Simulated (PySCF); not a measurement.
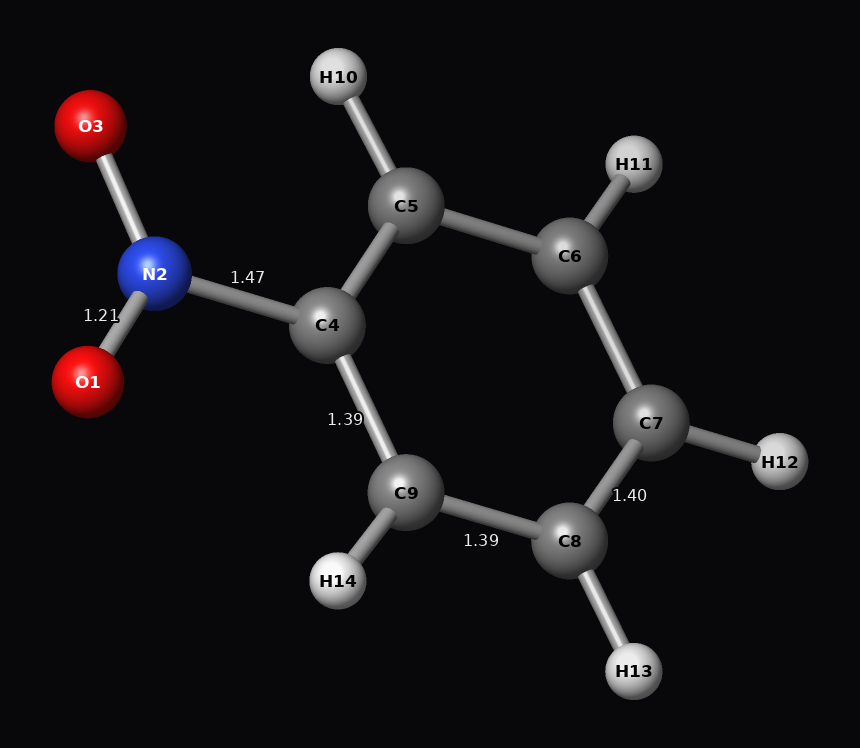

Bond lengths are marked in Å; every bond is drawn as one stick. The computed structure is the end point of a PBE0-D3(BJ)/def2-SVP optimisation. No frequency run is at hand to confirm it as a minimum.

**Which of the marked bonds are single, double, triple or aromatic?**

O1–N2 delocalised (between two orders); N2–C4 single; C4–C9 aromatic; C7–C8 aromatic; C8–C9 aromatic. This is one Lewis structure.

**Give the structure as SMILES.**

O=[N+]([O-])c1ccccc1

Run time: the PBE0-D3(BJ)/def2-SVP geometry optimisation behind this (14 atoms in its input) took 2.6 min on one thread of Arm Neoverse V1, with a peak memory of 0.6 GiB. The host was shared, so the time is rough.
